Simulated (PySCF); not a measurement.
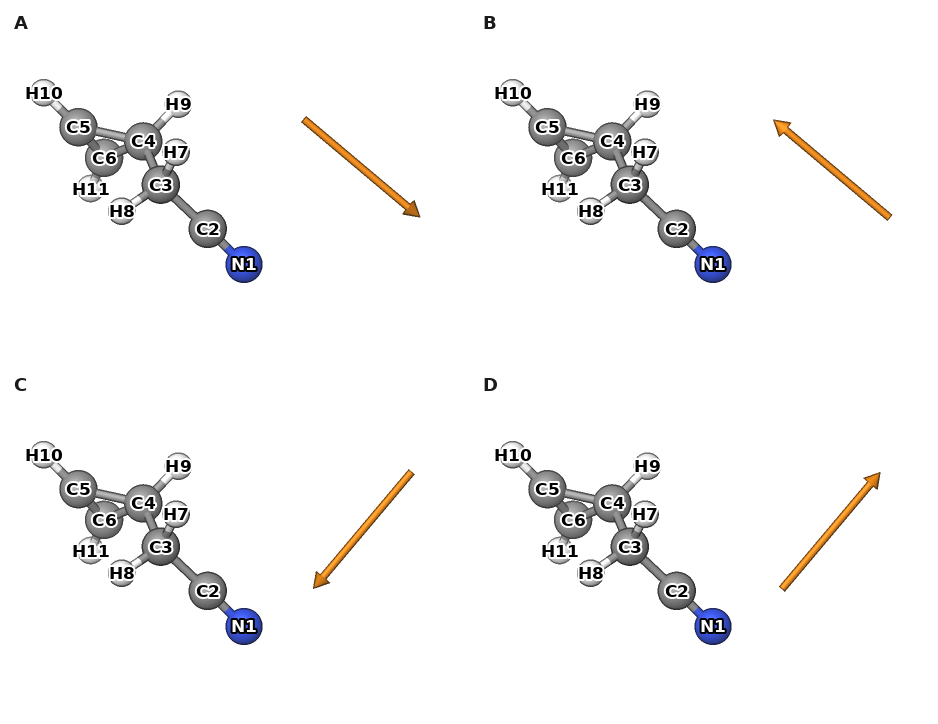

The same molecule four times, each with an arrow. Geometry: a distorted geometry made from a computed GFN2-xTB structure, not a minimum. Method: PBE0/pcSseg-1, gas phase (PySCF 2.14.0).

> Which arrow points along the dipole moment, from the negative to the positive end?

B. The dipole moment is 4.47 D; it points from the side of N1 to the side of H10 (the outermost atoms at the two ends).

Time and hardware: the PBE0/pcSseg-1 NMR shielding run behind this (11 atoms in its input) took 9.8 s (wall time) on one thread (processor not recorded).
